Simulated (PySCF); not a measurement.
## Electronic structure of C₃H₁₁FSi₂ in real space

```xyz
17

F     0.5896   -2.0739   -0.4184
C    -0.4662   -1.4794    0.2435
C    -0.5324    0.0037   -0.0583
Si   -2.2018    0.7261    0.5234
C     0.6399    0.7591    0.5732
Si    2.3758    0.1827    0.0207
H    -1.3649   -2.0072   -0.0924
H    -0.3054   -1.6672    1.3098
H    -0.4582    0.1086   -1.1465
H    -2.2403    2.1418    0.1610
H    -3.3012    0.0051   -0.1202
H    -2.3027    0.5774    1.9764
H     0.5641    0.6913    1.6614
H     0.5345    1.8182    0.3277
H     3.3043    1.2674    0.3640
H     2.7825   -1.0212    0.7402
H     2.3755   -0.0205   -1.4261
```

Geometry: GFN2-xTB.

Theory: PBE0/pcSseg-1, SCF density, gas phase, non-relativistic in PySCF 2.14.0.

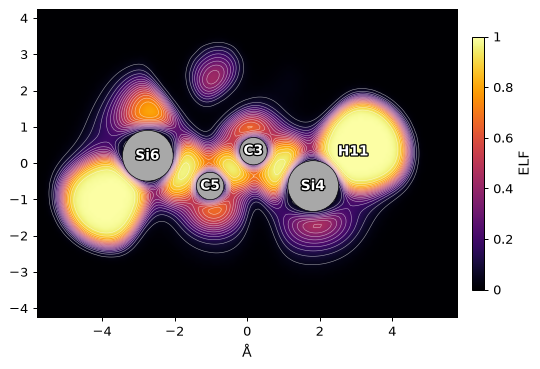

Figure 1. ELF on the plane of atoms C3, C5 and Si6. Grey discs cover the atomic cores.

What do the fields say about this system?

- The plane passes through C, Si and H nuclei.
- C–C (1.53 Å): the ELF peaks at about 0.95 between the atoms; a covalent bond.
- C–Si (1.91 Å): the ELF peaks at about 0.95 between the atoms: a covalent bond.
- Si–H (1.46 Å): the ELF climbs to about 1 towards the hydrogen, as it does in any bond to H.

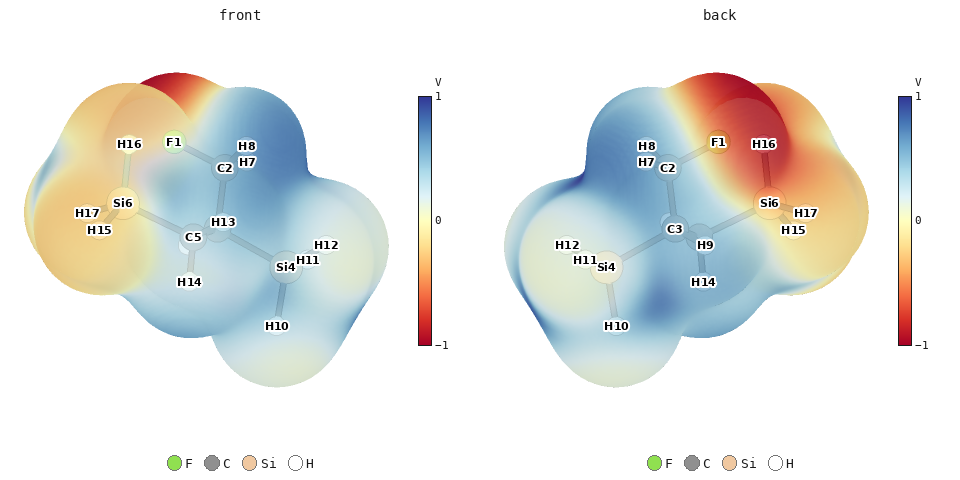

Figure 2. The electrostatic potential painted on the density surface at 0.001 e/bohr³, seen from the front and from behind; red is negative and blue positive.

Which sites attract a positive test charge, and which a negative one?

A positive charge is drawn to the negative regions and a negative charge to the positive ones. The most negative region (about −1.0 V) lies over F1, the most positive (about +0.9 V) over C2, Si4 and H7.

What dipole moment does the calculation give?

Its dipole moment is 1.83 D.

Timing: the PBE0/pcSseg-1 NMR shielding run behind this (17 atoms in its input) took 22 s of wall time on one thread of Intel Xeon 6975P-C, with a peak memory of 0.79 GiB. The host was shared with other jobs.
